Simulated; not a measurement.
## InP2 (charge −2): single-point calculation

The run: single-point calculation of InP2, charge −2, multiplicity 2. Method and program: UKS RPBE/def2-TZVPD.

The geometry comes from this level: r2SCAN-D4/def2-TZVPD.

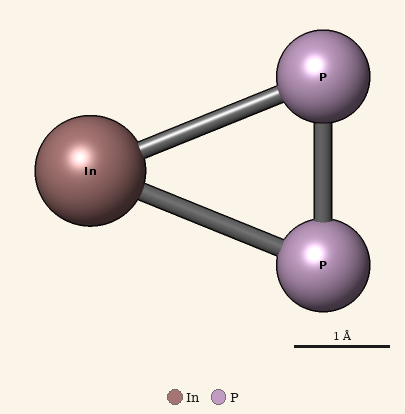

**Figure 1.** The input geometry (ball-and-stick view, seen at a tilt). Sticks mark near contacts.

### The input
```yaml
crystal:
  periodic: [false, false, false]
  atoms:
    - {symbol: In, position_ang: [0.685261, 1.417537, -0.437004]}
    - {symbol: P, position_ang: [0.172327, -1.186390, -0.523297]}
    - {symbol: P, position_ang: [-0.857588, -0.231147, 0.960300]}
basis:
  gaussian: {orbitals: def2-TZVPD}
total_charge: -2
magnetization: {spin_polarized: true, initial_magnetization: 1}
hamiltonian: {xc: {name: RPBE}}
multiplicity: 3
output: {forces: true}
```

Launched with:
```bash
dft run in.yaml --threads 4 --pin off --events-out ev --progress --plain --max-ram 3916MiB
```

### What the program printed
```
Error: YAML parse error: error: line 12 column 1: unknown field `multiplicity`, expected one of crystal, accuracy, basis, kpoints, hamiltonian, magnetization, projection, total_charge, correlation, batch, efield, external_charges, scf, relax, neb, saddle, md, ramp, phonons, dielectric, real_time, elastic, magnetic_configurations, gw, evaluate, workflow, output, checkpoint, execution
  --> <input>:12:1
   |
10 | magnetization: {spin_polarized: true, initial_magnetization: 1}
11 | hamiltonian: {xc: {name: RPBE}}
12 | multiplicity: 3
   | ^ unknown field `multiplicity`, expected one of crystal, accuracy, basis, kpoints, hamiltonian, magnetization, projection, total_charge, correlation, batch, efield, external_charges, scf, relax, neb, saddle, md, ramp, phonons, dielectric, real_time, elastic, magnetic_configurations, gw, evaluate, workflow, output, checkpoint, execution
13 | output: {forces: true}
   |
```

### What the run reported

| quantity | value |
| --- | --- |
| outcome | refused by the program |
| hardware | 4 threads of AMD EPYC, 31 GiB of memory available, shared host |

### What went wrong

The input was spoiled on purpose: key. The program refused the input: “YAML parse error: error: line 12 column 1: unknown field `multiplicity`, expected one of crystal, accuracy, basis, kpoints, hamiltonian, magnetization, projection, total_charge, correlation, batch, efield, external_charges, scf, relax, neb, saddle, md, ramp, phonons, dielectric, real_time, elastic, …”

The run behind this (3 atoms in its input) lasted 0.05 s of wall time on 4 threads of AMD EPYC 9R45. The machine was shared, and the program was a development build.
